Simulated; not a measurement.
**AlNH$_{2}$ClF: molecular dynamics (part 1 of 3)**

- system: AlNH$_{2}$ClF
- method: RKS r2SCANh/def2-SVP

It belongs to a series of runs on one base structure; here: dynamics from the last frame of an earlier run. Figures and captions count atoms from 1; the log counts them from 0 in places.

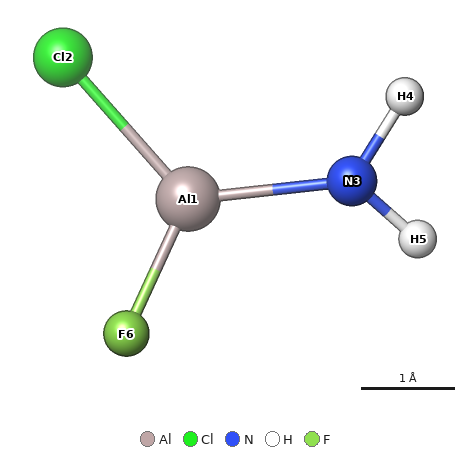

*The structure as given in the input (ball-and-stick view, seen on its broad side; atoms are numbered from 1 in the order of the input). Sticks mark near contacts.*

Bond lengths as drawn: Al–Cl 2.04 Å, Al–F 1.63 Å, Al–N 1.81 Å and H–N 0.97 to 1.08 Å.

**Input**
```yaml
crystal:
  periodic: [false, false, false]
  atoms:
    - { symbol: Al, position_ang: [0.122457, 0.165675, 0.061628] }
    - { symbol: Cl, position_ang: [-0.056612, -0.527674, 1.969079] }
    - { symbol: "N", position_ang: [1.550909, -0.113054, -1.009626] }
    - { symbol: H, position_ang: [2.512744, -0.508868, -0.737906] }
    - { symbol: H, position_ang: [1.805136, 0.413131, -1.787913] }
    - { symbol: F, position_ang: [-1.308578, 0.447056, -0.670318] }
basis:
  gaussian: { orbitals: def2-SVP }
hamiltonian:
  xc: r2scanh
md:
  timestep: 0.5
  n_steps: 100
  ensemble: nve
  temperature: 700.0
  initial_velocities: maxwell_boltzmann
  seed: 96719
  masses: [{ species: H, mass: 10.0 }]
```

Run on 1 thread of Arm Neoverse V1, 24 GiB of memory available, shared host.

Launched with:
```bash
dft run input.yaml --threads 1 --pin off --max-ram 2048MiB --backend cpu --events-out ev --progress --plain --runs-dir out
```

**Output**
```
Engine: dft, aarch64-unknown-linux-gnu
Functional definition: r2SCANh
  parameter a = 0.1
  parameter k0 = 0.174
  parameter k1 = 0.065
  parameter a1 = 4.9479
  exchange = (1 - a)*r2scan_x(k0 = k0, k1 = k1, a1 = a1) + a*exact_x
  correlation = r2scan_c
739 factors; integrals over basis functions are off by at most 4.2e-4 eV
mean field evaluation 1: about -23342.7554 eV, gradient 6.4e1 eV
mean field evaluation 2: about -23320.9934 eV, gradient 1.1e2 eV
mean field evaluation 4: about -23350.5292 eV, gradient 8.2e0 eV
mean field evaluation 8: about -23350.6412 eV, gradient 3.6e-1 eV
mean field evaluation 16: about -23350.6415 eV, gradient 8.0e-5 eV
mean field -23350.64146706 eV, -858.1202462811 hartree, gradient 8.0e-5 eV, S^2 0.000000; 0 other end points of the search recorded, 0 dependent functions left out
the calculation of the forces begins
reference -23350.64147666 eV, -858.1202466339 hartree; 24, 24 occupied and 50, 50 virtual orbitals, 739 factors
md step     0: t =     0.00 fs  T =   700.0 K  F+E_penalty+E_count = -23350.64146706 eV  E_kin = 0.361928 eV  conserved = -23350.27953906 eV  (24 SCF iters)
these checks for a lower state are left out or cut short: starts, cluster_reference, orbital_swaps, neighbouring_geometries, increment
739 factors; integrals over basis functions are off by at most 4.1e-4 eV
mean field -23350.67228386 eV, -858.1213787778 hartree, gradient 2.2e-5 eV, S^2 0.000000; 0 other end points of the search recorded, 0 dependent functions left out
the calculation of the forces begins
reference -23350.67229346 eV, -858.1213791305 hartree; 24, 24 occupied and 50, 50 virtual orbitals, 739 factors
md step     1: t =     0.50 fs  T =   759.4 K  F+E_penalty+E_count = -23350.67228386 eV  E_kin = 0.392639 eV  conserved = -23350.27964484 eV  (23 SCF iters)
[... from here on the SCF iterations and repeated set-up lines of each step are left out, up to the last step ...]
md step     2: t =     1.00 fs  T =   821.1 K  F+E_penalty+E_count = -23350.70429665 eV  E_kin = 0.424549 eV  conserved = -23350.27974734 eV  (23 SCF iters)
md step     3: t =     1.50 fs  T =   882.0 K  F+E_penalty+E_count = -23350.73585651 eV  E_kin = 0.456017 eV  conserved = -23350.27983901 eV  (28 SCF iters)
md step     4: t =     2.00 fs  T =   939.1 K  F+E_penalty+E_count = -23350.76547806 eV  E_kin = 0.485563 eV  conserved = -23350.27991497 eV  (28 SCF iters)
md step     5: t =     2.50 fs  T =   990.2 K  F+E_penalty+E_count = -23350.79192093 eV  E_kin = 0.511948 eV  conserved = -23350.27997266 eV  (28 SCF iters)
md step     6: t =     3.00 fs  T =  1033.2 K  F+E_penalty+E_count = -23350.81423493 eV  E_kin = 0.534224 eV  conserved = -23350.28001141 eV  (28 SCF iters)
md step     7: t =     3.50 fs  T =  1067.1 K  F+E_penalty+E_count = -23350.83177527 eV  E_kin = 0.551743 eV  conserved = -23350.28003184 eV  (28 SCF iters)
md step     8: t =     4.00 fs  T =  1091.1 K  F+E_penalty+E_count = -23350.84419780 eV  E_kin = 0.564163 eV  conserved = -23350.28003501 eV  (28 SCF iters)
md step     9: t =     4.50 fs  T =  1105.2 K  F+E_penalty+E_count = -23350.85144485 eV  E_kin = 0.571423 eV  conserved = -23350.28002197 eV  (28 SCF iters)
md step    10: t =     5.00 fs  T =  1109.7 K  F+E_penalty+E_count = -23350.85372953 eV  E_kin = 0.573736 eV  conserved = -23350.27999358 eV  (27 SCF iters)
md step    11: t =     5.50 fs  T =  1105.5 K  F+E_penalty+E_count = -23350.85152125 eV  E_kin = 0.571571 eV  conserved = -23350.27995039 eV  (27 SCF iters)
md step    12: t =     6.00 fs  T =  1094.0 K  F+E_penalty+E_count = -23350.84553274 eV  E_kin = 0.565639 eV  conserved = -23350.27989342 eV  (27 SCF iters)
md step    13: t =     6.50 fs  T =  1077.1 K  F+E_penalty+E_count = -23350.83670214 eV  E_kin = 0.556878 eV  conserved = -23350.27982408 eV  (28 SCF iters)
md step    14: t =     7.00 fs  T =  1056.8 K  F+E_penalty+E_count = -23350.82616501 eV  E_kin = 0.546420 eV  conserved = -23350.27974500 eV  (28 SCF iters)
md step    15: t =     7.50 fs  T =  1035.8 K  F+E_penalty+E_count = -23350.81520746 eV  E_kin = 0.535547 eV  conserved = -23350.27966044 eV  (28 SCF iters)
md step    16: t =     8.00 fs  T =  1016.6 K  F+E_penalty+E_count = -23350.80519514 eV  E_kin = 0.525619 eV  conserved = -23350.27957633 eV  (23 SCF iters)
md step    17: t =     8.50 fs  T =  1001.8 K  F+E_penalty+E_count = -23350.79747717 eV  E_kin = 0.517977 eV  conserved = -23350.27950009 eV  (23 SCF iters)
md step    18: t =     9.00 fs  T =   993.8 K  F+E_penalty+E_count = -23350.79326928 eV  E_kin = 0.513830 eV  conserved = -23350.27943963 eV  (26 SCF iters)
md step    19: t =     9.50 fs  T =   994.4 K  F+E_penalty+E_count = -23350.79352876 eV  E_kin = 0.514126 eV  conserved = -23350.27940264 eV  (23 SCF iters)
md step    20: t =    10.00 fs  T =  1004.6 K  F+E_penalty+E_count = -23350.79883686 eV  E_kin = 0.519442 eV  conserved = -23350.27939502 eV  (23 SCF iters)
md step    21: t =    10.50 fs  T =  1024.9 K  F+E_penalty+E_count = -23350.80930893 eV  E_kin = 0.529889 eV  conserved = -23350.27941988 eV  (23 SCF iters)
md step    22: t =    11.00 fs  T =  1054.2 K  F+E_penalty+E_count = -23350.82454851 eV  E_kin = 0.545072 eV  conserved = -23350.27947676 eV  (23 SCF iters)
md step    23: t =    11.50 fs  T =  1091.0 K  F+E_penalty+E_count = -23350.84365631 eV  E_kin = 0.564095 eV  conserved = -23350.27956164 eV  (23 SCF iters)
md step    24: t =    12.00 fs  T =  1132.7 K  F+E_penalty+E_count = -23350.86529487 eV  E_kin = 0.585627 eV  conserved = -23350.27966739 eV  (28 SCF iters)
md step    25: t =    12.50 fs  T =  1176.0 K  F+E_penalty+E_count = -23350.88780141 eV  E_kin = 0.608017 eV  conserved = -23350.27978472 eV  (28 SCF iters)
md step    26: t =    13.00 fs  T =  1217.4 K  F+E_penalty+E_count = -23350.90933443 eV  E_kin = 0.629431 eV  conserved = -23350.27990330 eV  (28 SCF iters)
md step    27: t =    13.50 fs  T =  1253.3 K  F+E_penalty+E_count = -23350.92803688 eV  E_kin = 0.648024 eV  conserved = -23350.28001283 eV  (28 SCF iters)
md step    28: t =    14.00 fs  T =  1280.6 K  F+E_penalty+E_count = -23350.94219991 eV  E_kin = 0.662096 eV  conserved = -23350.28010367 eV  (28 SCF iters)
md step    29: t =    14.50 fs  T =  1296.3 K  F+E_penalty+E_count = -23350.95041539 eV  E_kin = 0.670248 eV  conserved = -23350.28016758 eV  (26 SCF iters)
md step    30: t =    15.00 fs  T =  1298.8 K  F+E_penalty+E_count = -23350.95170763 eV  E_kin = 0.671510 eV  conserved = -23350.28019784 eV  (26 SCF iters)
md step    31: t =    15.50 fs  T =  1287.0 K  F+E_penalty+E_count = -23350.94563850 eV  E_kin = 0.665449 eV  conserved = -23350.28018978 eV  (26 SCF iters)
md step    32: t =    16.00 fs  T =  1261.5 K  F+E_penalty+E_count = -23350.93237921 eV  E_kin = 0.652238 eV  conserved = -23350.28014127 eV  (26 SCF iters)
md step    33: t =    16.50 fs  T =  1223.7 K  F+E_penalty+E_count = -23350.91273993 eV  E_kin = 0.632686 eV  conserved = -23350.28005347 eV  (26 SCF iters)
md step    34: t =    17.00 fs  T =  1176.3 K  F+E_penalty+E_count = -23350.88814614 eV  E_kin = 0.608214 eV  conserved = -23350.27993172 eV  (26 SCF iters)
md step    35: t =    17.50 fs  T =  1123.2 K  F+E_penalty+E_count = -23350.86054967 eV  E_kin = 0.580764 eV  conserved = -23350.27978597 eV  (28 SCF iters)
md step    36: t =    18.00 fs  T =  1068.9 K  F+E_penalty+E_count = -23350.83226886 eV  E_kin = 0.552638 eV  conserved = -23350.27963044 eV  (28 SCF iters)
md step    37: t =    18.50 fs  T =  1017.9 K  F+E_penalty+E_count = -23350.80576270 eV  E_kin = 0.526280 eV  conserved = -23350.27948263 eV  (27 SCF iters)
md step    38: t =    19.00 fs  T =   974.8 K  F+E_penalty+E_count = -23350.78335776 eV  E_kin = 0.503997 eV  conserved = -23350.27936094 eV  (23 SCF iters)
md step    39: t =    19.50 fs  T =   943.2 K  F+E_penalty+E_count = -23350.76696395 eV  E_kin = 0.487682 eV  conserved = -23350.27928149 eV  (25 SCF iters)
md step    40: t =    20.00 fs  T =   925.6 K  F+E_penalty+E_count = -23350.75782658 eV  E_kin = 0.478572 eV  conserved = -23350.27925508 eV  (23 SCF iters)
md step    41: t =    20.50 fs  T =   922.7 K  F+E_penalty+E_count = -23350.75636100 eV  E_kin = 0.477076 eV  conserved = -23350.27928489 eV  (23 SCF iters)
md step    42: t =    21.00 fs  T =   933.7 K  F+E_penalty+E_count = -23350.76210352 eV  E_kin = 0.482738 eV  conserved = -23350.27936589 eV  (23 SCF iters)
md step    43: t =    21.50 fs  T =   956.0 K  F+E_penalty+E_count = -23350.77378813 eV  E_kin = 0.494302 eV  conserved = -23350.27948597 eV  (28 SCF iters)
md step    44: t =    22.00 fs  T =   986.2 K  F+E_penalty+E_count = -23350.78953140 eV  E_kin = 0.509903 eV  conserved = -23350.27962860 eV  (28 SCF iters)
md step    45: t =    22.50 fs  T =  1019.9 K  F+E_penalty+E_count = -23350.80708669 eV  E_kin = 0.527311 eV  conserved = -23350.27977602 eV  (26 SCF iters)
md step    46: t =    23.00 fs  T =  1052.5 K  F+E_penalty+E_count = -23350.82411967 eV  E_kin = 0.544208 eV  conserved = -23350.27991208 eV  (26 SCF iters)
md step    47: t =    23.50 fs  T =  1080.1 K  F+E_penalty+E_count = -23350.83846173 eV  E_kin = 0.558438 eV  conserved = -23350.28002422 eV  (26 SCF iters)
md step    48: t =    24.00 fs  T =  1099.0 K  F+E_penalty+E_count = -23350.84831083 eV  E_kin = 0.568207 eV  conserved = -23350.28010423 eV  (28 SCF iters)
md step    49: t =    24.50 fs  T =  1106.7 K  F+E_penalty+E_count = -23350.85236705 eV  E_kin = 0.572219 eV  conserved = -23350.28014809 eV  (28 SCF iters)
md step    50: t =    25.00 fs  T =  1101.9 K  F+E_penalty+E_count = -23350.84990388 eV  E_kin = 0.569749 eV  conserved = -23350.28015477 eV  (28 SCF iters)
md step    51: t =    25.50 fs  T =  1084.4 K  F+E_penalty+E_count = -23350.84078706 eV  E_kin = 0.560661 eV  conserved = -23350.28012618 eV  (29 SCF iters)
md step    52: t =    26.00 fs  T =  1054.8 K  F+E_penalty+E_count = -23350.82545032 eV  E_kin = 0.545385 eV  conserved = -23350.28006581 eV  (29 SCF iters)
md step    53: t =    26.50 fs  T =  1015.1 K  F+E_penalty+E_count = -23350.80484175 eV  E_kin = 0.524863 eV  conserved = -23350.27997858 eV  (29 SCF iters)
md step    54: t =    27.00 fs  T =   968.0 K  F+E_penalty+E_count = -23350.78034503 eV  E_kin = 0.500474 eV  conserved = -23350.27987072 eV  (29 SCF iters)
md step    55: t =    27.50 fs  T =   916.6 K  F+E_penalty+E_count = -23350.75367753 eV  E_kin = 0.473928 eV  conserved = -23350.27974992 eV  (29 SCF iters)
md step    56: t =    28.00 fs  T =   864.8 K  F+E_penalty+E_count = -23350.72676527 eV  E_kin = 0.447140 eV  conserved = -23350.27962521 eV  (29 SCF iters)
md step    57: t =    28.50 fs  T =   816.4 K  F+E_penalty+E_count = -23350.70159631 eV  E_kin = 0.422090 eV  conserved = -23350.27950662 eV  (29 SCF iters)
md step    58: t =    29.00 fs  T =   774.9 K  F+E_penalty+E_count = -23350.68005922 eV  E_kin = 0.400655 eV  conserved = -23350.27940454 eV  (25 SCF iters)
md step    59: t =    29.50 fs  T =   743.6 K  F+E_penalty+E_count = -23350.66377864 eV  E_kin = 0.384450 eV  conserved = -23350.27932834 eV  (23 SCF iters)
md step    60: t =    30.00 fs  T =   724.7 K  F+E_penalty+E_count = -23350.65396634 eV  E_kin = 0.374681 eV  conserved = -23350.27928528 eV  (23 SCF iters)
md step    61: t =    30.50 fs  T =   719.5 K  F+E_penalty+E_count = -23350.65130713 eV  E_kin = 0.372028 eV  conserved = -23350.27927927 eV  (22 SCF iters)
md step    62: t =    31.00 fs  T =   728.4 K  F+E_penalty+E_count = -23350.65589687 eV  E_kin = 0.376587 eV  conserved = -23350.27931028 eV  (22 SCF iters)
md step    63: t =    31.50 fs  T =   750.2 K  F+E_penalty+E_count = -23350.66724235 eV  E_kin = 0.387868 eV  conserved = -23350.27937441 eV  (22 SCF iters)
md step    64: t =    32.00 fs  T =   783.0 K  F+E_penalty+E_count = -23350.68432174 eV  E_kin = 0.404857 eV  conserved = -23350.27946443 eV  (23 SCF iters)
md step    65: t =    32.50 fs  T =   824.2 K  F+E_penalty+E_count = -23350.70569555 eV  E_kin = 0.426124 eV  conserved = -23350.27957167 eV  (23 SCF iters)
md step    66: t =    33.00 fs  T =   870.3 K  F+E_penalty+E_count = -23350.72964710 eV  E_kin = 0.449961 eV  conserved = -23350.27968633 eV  (28 SCF iters)
md step    67: t =    33.50 fs  T =   917.8 K  F+E_penalty+E_count = -23350.75433533 eV  E_kin = 0.474536 eV  conserved = -23350.27979947 eV  (28 SCF iters)
md step    68: t =    34.00 fs  T =   963.2 K  F+E_penalty+E_count = -23350.77793877 eV  E_kin = 0.498035 eV  conserved = -23350.27990349 eV  (28 SCF iters)
md step    69: t =    34.50 fs  T =  1003.4 K  F+E_penalty+E_count = -23350.79877984 eV  E_kin = 0.518787 eV  conserved = -23350.27999241 eV  (27 SCF iters)
md step    70: t =    35.00 fs  T =  1035.4 K  F+E_penalty+E_count = -23350.81542449 eV  E_kin = 0.535363 eV  conserved = -23350.28006170 eV  (27 SCF iters)
md step    71: t =    35.50 fs  T =  1057.3 K  F+E_penalty+E_count = -23350.82675869 eV  E_kin = 0.546651 eV  conserved = -23350.28010801 eV  (28 SCF iters)
md step    72: t =    36.00 fs  T =  1067.5 K  F+E_penalty+E_count = -23350.83204543 eV  E_kin = 0.551917 eV  conserved = -23350.28012867 eV  (28 SCF iters)
md step    73: t =    36.50 fs  T =  1065.4 K  F+E_penalty+E_count = -23350.83096742 eV  E_kin = 0.550846 eV  conserved = -23350.28012178 eV  (28 SCF iters)
md step    74: t =    37.00 fs  T =  1051.3 K  F+E_penalty+E_count = -23350.82365652 eV  E_kin = 0.543570 eV  conserved = -23350.28008631 eV  (26 SCF iters)
md step    75: t =    37.50 fs  T =  1026.4 K  F+E_penalty+E_count = -23350.81070651 eV  E_kin = 0.530684 eV  conserved = -23350.28002268 eV  (26 SCF iters)
md step    76: t =    38.00 fs  T =   992.6 K  F+E_penalty+E_count = -23350.79316131 eV  E_kin = 0.513228 eV  conserved = -23350.27993339 eV  (26 SCF iters)
md step    77: t =    38.50 fs  T =   952.8 K  F+E_penalty+E_count = -23350.77246895 eV  E_kin = 0.492645 eV  conserved = -23350.27982384 eV  (26 SCF iters)
md step    78: t =    39.00 fs  T =   910.4 K  F+E_penalty+E_count = -23350.75039064 eV  E_kin = 0.470688 eV  conserved = -23350.27970273 eV  (26 SCF iters)
md step    79: t =    39.50 fs  T =   868.9 K  F+E_penalty+E_count = -23350.72885925 eV  E_kin = 0.449277 eV  conserved = -23350.27958187 eV  (28 SCF iters)
md step    80: t =    40.00 fs  T =   832.3 K  F+E_penalty+E_count = -23350.70979210 eV  E_kin = 0.430317 eV  conserved = -23350.27947494 eV  (23 SCF iters)
md step    81: t =    40.50 fs  T =   803.6 K  F+E_penalty+E_count = -23350.69487680 eV  E_kin = 0.415481 eV  conserved = -23350.27939561 eV  (23 SCF iters)
md step    82: t =    41.00 fs  T =   785.2 K  F+E_penalty+E_count = -23350.68535980 eV  E_kin = 0.406005 eV  conserved = -23350.27935502 eV  (23 SCF iters)
md step    83: t =    41.50 fs  T =   778.5 K  F+E_penalty+E_count = -23350.68187450 eV  E_kin = 0.402515 eV  conserved = -23350.27935980 eV  (23 SCF iters)
md step    84: t =    42.00 fs  T =   783.2 K  F+E_penalty+E_count = -23350.68434176 eV  E_kin = 0.404932 eV  conserved = -23350.27941016 eV  (23 SCF iters)
md step    85: t =    42.50 fs  T =   797.7 K  F+E_penalty+E_count = -23350.69196606 eV  E_kin = 0.412466 eV  conserved = -23350.27950002 eV  (23 SCF iters)
md step    86: t =    43.00 fs  T =   819.5 K  F+E_penalty+E_count = -23350.70332927 eV  E_kin = 0.423711 eV  conserved = -23350.27961807 eV  (23 SCF iters)
md step    87: t =    43.50 fs  T =   844.8 K  F+E_penalty+E_count = -23350.71656527 eV  E_kin = 0.436815 eV  conserved = -23350.27974982 eV  (28 SCF iters)
md step    88: t =    44.00 fs  T =   869.8 K  F+E_penalty+E_count = -23350.72958413 eV  E_kin = 0.449704 eV  conserved = -23350.27988014 eV  (28 SCF iters)
md step    89: t =    44.50 fs  T =   890.3 K  F+E_penalty+E_count = -23350.74030832 eV  E_kin = 0.460313 eV  conserved = -23350.27999534 eV  (28 SCF iters)
md step    90: t =    45.00 fs  T =   902.8 K  F+E_penalty+E_count = -23350.74688786 eV  E_kin = 0.466803 eV  conserved = -23350.28008477 eV  (28 SCF iters)
md step    91: t =    45.50 fs  T =   904.6 K  F+E_penalty+E_count = -23350.74787068 eV  E_kin = 0.467729 eV  conserved = -23350.28014133 eV  (28 SCF iters)
md step    92: t =    46.00 fs  T =   893.8 K  F+E_penalty+E_count = -23350.74231776 eV  E_kin = 0.462156 eV  conserved = -23350.28016160 eV  (27 SCF iters)
md step    93: t =    46.50 fs  T =   869.8 K  F+E_penalty+E_count = -23350.72986170 eV  E_kin = 0.449716 eV  conserved = -23350.28014535 eV  (27 SCF iters)
md step    94: t =    47.00 fs  T =   832.9 K  F+E_penalty+E_count = -23350.71071483 eV  E_kin = 0.430620 eV  conserved = -23350.28009490 eV  (27 SCF iters)
md step    95: t =    47.50 fs  T =   784.5 K  F+E_penalty+E_count = -23350.68563423 eV  E_kin = 0.405619 eV  conserved = -23350.28001488 eV  (27 SCF iters)
md step    96: t =    48.00 fs  T =   727.1 K  F+E_penalty+E_count = -23350.65584950 eV  E_kin = 0.375938 eV  conserved = -23350.27991197 eV  (27 SCF iters)
md step    97: t =    48.50 fs  T =   663.7 K  F+E_penalty+E_count = -23350.62295851 eV  E_kin = 0.343164 eV  conserved = -23350.27979442 eV  (27 SCF iters)
md step    98: t =    49.00 fs  T =   597.9 K  F+E_penalty+E_count = -23350.58879694 eV  E_kin = 0.309125 eV  conserved = -23350.27967156 eV  (27 SCF iters)
md step    99: t =    49.50 fs  T =   533.3 K  F+E_penalty+E_count = -23350.55528842 eV  E_kin = 0.275735 eV  conserved = -23350.27955351 eV  (27 SCF iters)
these checks for a lower state are left out or cut short: starts, cluster_reference, orbital_swaps, neighbouring_geometries, increment
739 factors; integrals over basis functions are off by at most 9.2e-4 eV
mean field evaluation 736: about -23350.5237 eV, gradient 4.5e-1 eV
mean field -23350.52428436 eV, -858.1159398964 hartree, gradient 1.8e-5 eV, S^2 0.000000; 0 other end points of the search recorded, 0 dependent functions left out
the calculation of the forces begins
reference -23350.52429382 eV, -858.1159402440 hartree; 24, 24 occupied and 50, 50 virtual orbitals, 739 factors
739 factors; integrals over basis functions are off by at most 9.2e-4 eV
mean field -23350.52428436 eV, -858.1159398964 hartree, gradient 1.8e-5 eV, S^2 0.000000; 1 other end points of the search recorded, 0 dependent functions left out
the calculation of the forces begins
reference -23350.52429382 eV, -858.1159402440 hartree; 24, 24 occupied and 50, 50 virtual orbitals, 739 factors
md step   100: t =    50.00 fs  T =   473.5 K  F+E_penalty+E_count = -23350.52428436 eV  E_kin = 0.244834 eV  conserved = -23350.27945017 eV  (27 SCF iters)
```

Cost: the r2SCANh/def2-SVP dynamics run behind this (6 atoms in its input) took 7.4 min of wall time on one thread of Arm Neoverse V1. The machine was shared, so the time is rough. The program was a development build.
